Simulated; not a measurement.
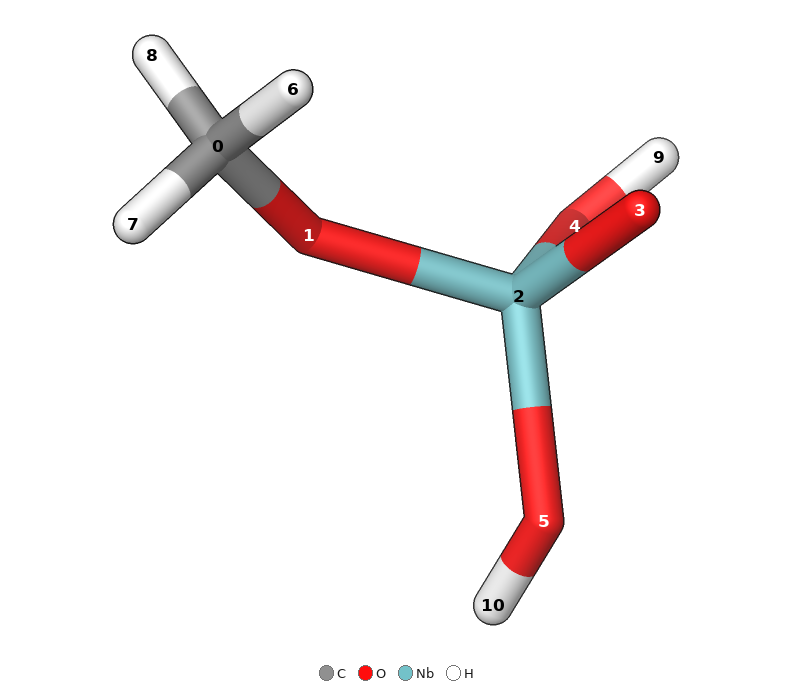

The structure as it stands in the input. Atoms are numbered from 0, in the order of the input.

The calculation was set up as follows.

```yaml
crystal:
  periodic: [false, false, false]
  atoms:
    - {symbol: C, position_ang: [-0.436183, -0.941996, 1.818377]}
    - {symbol: O, position_ang: [-0.570193, -0.188603, 0.644842]}
    - {symbol: Nb, position_ang: [0.386436, 0.340712, -0.883507]}
    - {symbol: O, position_ang: [1.964295, -0.279799, -0.774528]}
    - {symbol: O, position_ang: [0.434308, 2.244111, -0.943024]}
    - {symbol: O, position_ang: [-0.402320, -0.380373, -2.466482]}
    - {symbol: H, position_ang: [0.573760, -1.353704, 1.910710]}
    - {symbol: H, position_ang: [-1.155557, -1.765772, 1.810173]}
    - {symbol: H, position_ang: [-0.642370, -0.307686, 2.685137]}
    - {symbol: H, position_ang: [1.194621, 2.826479, -0.957970]}
    - {symbol: H, position_ang: [-1.281596, -0.250569, -2.823229]}
basis:
  gaussian: {orbitals: def2-SVP}
hamiltonian: {xc: {name: r2SCAN}}
md: {timestep: 0.5 fs, n_steps: 20, ensemble: nvt_nose_hoover, temperature: 300, initial_velocities: maxwell_boltzmann, seed: 294}
```

Command:

```sh
dft run in.yaml --threads 4 --pin off --events-out ev --progress --plain --max-ram 11315MiB
```

Result (its end):

```
mean field -10852.04599633 eV, -398.8053345841 hartree, gradient 1.6e-5 eV, S^2 0.000000; 1 other end points of the search recorded, 0 dependent functions left out
the calculation of the forces begins
reference -10852.04602342 eV, -398.8053355798 hartree; 28, 28 occupied and 98, 98 virtual orbitals, 1297 factors
md step    20: t =    10.00 fs  T =   192.2 K  F+E_penalty+E_count = -10852.04599633 eV  E_kin = 0.223577 eV  conserved = -10851.82293934 eV  (33 SCF iters)
Total energy: -10852.04602342 eV, -398.8053355798 hartree
Atom 0 at    -0.472579    -0.964680     1.853142 Å, force     0.677328     0.143379    -1.611161 eV/Å
Atom 1 at    -0.561597    -0.183782     0.643206 Å, force    -0.669338    -0.710165     1.240186 eV/Å
Atom 2 at     0.394469     0.340358    -0.877258 Å, force    -0.463300     0.320587    -0.802649 eV/Å
Atom 3 at     1.975149    -0.300179    -0.791134 Å, force     0.368916    -0.026649     0.156211 eV/Å
Atom 4 at     0.394912     2.258679    -0.988665 Å, force    -0.836982    -0.995443     0.034646 eV/Å
Atom 5 at    -0.398366    -0.347562    -2.470453 Å, force    -0.672304    -0.103031    -0.295529 eV/Å
Atom 6 at     0.469073    -1.508928     1.782692 Å, force     0.389398    -0.357254     0.275515 eV/Å
Atom 7 at    -1.270160    -1.709828     1.974174 Å, force    -0.364731     0.252324    -0.250034 eV/Å
Atom 8 at    -0.417059    -0.299633     2.696051 Å, force    -0.182138     0.528613     0.741756 eV/Å
Atom 9 at     1.135805     2.823455    -0.848316 Å, force     1.025471     0.885128     0.109563 eV/Å
Atom 10 at    -1.281671    -0.358488    -2.893047 Å, force     0.727680     0.062512     0.401496 eV/Å
Dipole moment:    -0.452855     0.099675     0.315431 e Å
```

The run converged.

Run time: the run behind this (11 atoms in its input) needed 68 s (wall time) on 4 threads of Arm Neoverse V2. The host was shared, and the program was a development build.
